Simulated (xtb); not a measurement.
# GFN0-xTB run of [C2H12AlSi2]− (SMILES [SiH3][CH2][AlH2-][CH2][SiH3])

Aim: the vertical singlet–triplet gap of [C2H12AlSi2]− at GFN0-xTB, from 2 runs. 

Program for the calculation: xtb 6.7.1.

## Step 1: The system as given

[C2H12AlSi2]−: 17 atoms, total charge -1, spin state singlet. As SMILES, `[SiH3][CH2][AlH2-][CH2][SiH3]`. The shape comes from GFN2-xTB, which is rough for such elements, and wasn't checked as a minimum. This is one conformer, not always the lowest.

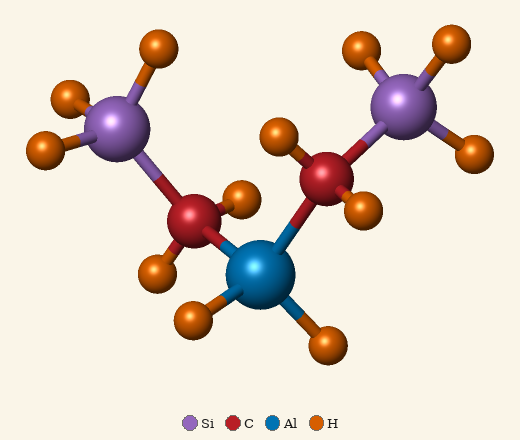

The structure, seen from a chosen angle (silicon purple, carbon red, aluminium blue, hydrogen orange).

## Step 2: Energy and gradient at GFN0-xTB

The input, start.xyz:

```xyz
17

Si     1.00740000     1.49627000    -1.68109000
C      1.62852000     0.57713000    -0.17731000
Al     0.90388000    -1.30804000     0.20980000
C     -1.15060000    -1.26496000     0.28935000
Si    -1.99269000    -0.06974000     1.45275000
H     -0.42352000     1.84082000    -1.63131000
H      1.24264000     0.79134000    -2.95411000
H      1.67670000     2.81287000    -1.89441000
H      1.45324000     1.21333000     0.70417000
H      2.72425000     0.49915000    -0.25851000
H      1.33854000    -2.31856000    -0.96548000
H      1.50397000    -1.80317000     1.61860000
H     -1.49054000    -2.28072000     0.54607000
H     -1.54046000    -1.08244000    -0.72407000
H     -1.63654000    -0.26368000     2.87019000
H     -3.48029000    -0.18993000     1.45991000
H     -1.76451000     1.35032000     1.13545000
```

Command:

```sh
xtb start.xyz -c -1 --gfn0 --grad > run.log 2> xtb.err
```

The program printed:

```text
* xtb version 6.7.1
[...]
[WARNING] Please study the warnings concerning your input carefully
-1- prog_main_parseArguments: The use of '--gfn0' is discouraged, please use '--gfn 0' next time
########################################################################
[...]
          :  # basis functions                  62          :
[...]
          :  # electrons                        32          :
[...]
 Zeroth order Hamiltonian       ...        0 min,  0.001 sec ( 12.024%)
[...]
         ::                     SUMMARY                     ::
         :::::::::::::::::::::::::::::::::::::::::::::::::::::
         :: total energy             -17.470675198044 Eh    ::
         :: gradient norm              0.024552490193 Eh/a0 ::
         :: HOMO-LUMO gap              5.257270693235 eV    ::
         ::.................................................::
         :: H0 energy                -16.397928295119 Eh    ::
         :: repulsion energy           0.171978414078 Eh    ::
         :: electrostat energy        -1.238485906608 Eh    ::
         :: -> Gsolv                   0.000000000000 Eh    ::
         ::    -> Gsasa                0.000000000000 Eh    ::
         ::    -> Gshift               0.000000000000 Eh    ::
         :: dispersion energy         -0.006239410395 Eh    ::
         :: short-range corr.          0.000000000000 Eh    ::
         :: add. restraining           0.000000000000 Eh    ::
         :: total charge              -1.000000000000 e     ::
         :::::::::::::::::::::::::::::::::::::::::::::::::::::
[...]
        16        2.0000           -0.4244203             -11.5491 (HOMO)
        17                         -0.2312191              -6.2918 (LUMO)
[...]
     #   Z          covCN         q      C6AA      α(0)
     1  14          3.653     0.513   137.197    21.672
     2   6          3.550    -0.588    40.351     9.367
     3  13          3.442     0.296   139.753    23.020
     4   6          3.550    -0.588    40.353     9.367
     5  14          3.652     0.513   137.205    21.674
     6   1          0.916    -0.182     9.567     4.838
     7   1          0.915    -0.202    10.934     5.172
     8   1          0.909    -0.212    11.741     5.360
     9   1          0.923     0.090     1.879     2.144
    10   1          0.923     0.070     2.090     2.261
    11   1          0.863    -0.137     7.086     4.170
    12   1          0.863    -0.137     7.104     4.175
    13   1          0.923     0.070     2.090     2.261
    14   1          0.923     0.090     1.879     2.144
[...]
     #   Z sym  total        # sym  WBO       # sym  WBO       # sym  WBO
 ---------------------------------------------------------------------------
     1  14      3.889 --     2      1.078     6      0.886     8      0.884
                             7      0.884
     2   6      3.707 --     1      1.078     9      0.914    10      0.908
                             3      0.729
     3  13      3.515 --    12      0.863    11      0.863     2      0.729
                             4      0.729
     4   6      3.707 --     5      1.079    14      0.914    13      0.907
                             3      0.729
     5  14      3.889 --     4      1.079    17      0.886    16      0.884
                            15      0.884
     6   1      0.906 --     1      0.886
     7   1      0.906 --     1      0.884
     8   1      0.898 --     1      0.884
[...]
          | TOTAL ENERGY              -17.470675198044 Eh   |
          | GRADIENT NORM               0.024552490193 Eh/α |
          | HOMO-LUMO GAP               5.257270693235 eV   |
           -------------------------------------------------
[...]
```

Standard error:

```text
normal termination of xtb
```

It took 0.038 s on 1 thread of Arm Neoverse N1, shared host.

## Step 3: The triplet

The input, start.xyz:

```xyz
17

Si     1.007400     1.496270    -1.681090
C      1.628520     0.577130    -0.177310
Al     0.903880    -1.308040     0.209800
C     -1.150600    -1.264960     0.289350
Si    -1.992690    -0.069740     1.452750
H     -0.423520     1.840820    -1.631310
H      1.242640     0.791340    -2.954110
H      1.676700     2.812870    -1.894410
H      1.453240     1.213330     0.704170
H      2.724250     0.499150    -0.258510
H      1.338540    -2.318560    -0.965480
H      1.503970    -1.803170     1.618600
H     -1.490540    -2.280720     0.546070
H     -1.540460    -1.082440    -0.724070
H     -1.636540    -0.263680     2.870190
H     -3.480290    -0.189930     1.459910
H     -1.764510     1.350320     1.135450
```

Command:

```sh
xtb start.xyz --gfn 0 -c -1 -u 2 --grad | tee xtb.out
```

The program printed, shortened:

```text
* xtb version 6.7.1
[...]
          :  # basis functions                  62          :
[...]
          :  # electrons                        32          :
[...]
 Zeroth order Hamiltonian       ...        0 min,  0.001 sec ( 11.818%)
[...]
         ::                     SUMMARY                     ::
         :::::::::::::::::::::::::::::::::::::::::::::::::::::
         :: total energy             -17.278561269245 Eh    ::
         :: gradient norm              0.037866563332 Eh/a0 ::
         :: HOMO-LUMO gap              0.015230570647 eV    ::
         ::.................................................::
         :: H0 energy                -16.205814366320 Eh    ::
         :: repulsion energy           0.171978414078 Eh    ::
         :: electrostat energy        -1.238485906608 Eh    ::
         :: -> Gsolv                   0.000000000000 Eh    ::
         ::    -> Gsasa                0.000000000000 Eh    ::
         ::    -> Gshift               0.000000000000 Eh    ::
         :: dispersion energy         -0.006239410395 Eh    ::
         :: short-range corr.          0.000000000000 Eh    ::
         :: add. restraining           0.000000000000 Eh    ::
         :: total charge              -1.000000000000 e     ::
         :::::::::::::::::::::::::::::::::::::::::::::::::::::
[...]
        17        0.5678           -0.2312191              -6.2918 (HOMO)
        18        0.4216           -0.2306594              -6.2766 (LUMO)
[...]
          | TOTAL ENERGY              -17.278561269245 Eh   |
          | GRADIENT NORM               0.037866563332 Eh/α |
          | HOMO-LUMO GAP               0.015230570647 eV   |
           -------------------------------------------------
[...]
```

Standard error:

```text
normal termination of xtb
```

Wall time 0.038 s (1 thread of Arm Neoverse N1, shared host).

## Step 4: Summary of results

At GFN0-xTB:

| quantity | value |
| --- | --- |
| singlet: total energy | -17.47068 Eh |
| singlet: HOMO energy | -11.55 eV |
| singlet: LUMO energy | -6.29 eV |
| singlet: HOMO–LUMO gap | 5.26 eV |
| singlet: dispersion energy | -16.38 kJ/mol |
| singlet: largest force on an atom | 0.513 eV/Å |
| singlet: mean polarisability (D4 model) | 133.0 bohr³ |
| triplet: total energy | -17.27856 Eh |
| triplet: HOMO energy (partly filled) | -6.29 eV |
| triplet: LUMO energy | -6.28 eV |
| triplet: dispersion energy | -16.38 kJ/mol |
| triplet: largest force on an atom | 0.861 eV/Å |
| triplet: mean polarisability (D4 model) | 133.0 bohr³ |
| vertical energy of the triplet above the singlet | 5.228 eV |

The method runs without spin polarisation, so open shells lack the exchange term that lowers high spin: such gaps come out too high and can have the wrong sign. The largest force (singlet) is 0.51 eV/Å: the shape isn't a stationary point for this species at this level. At this shape the triplet lies 5.23 eV (121 kcal/mol) above the singlet. For an anion a state so high probably lies above electron detachment.
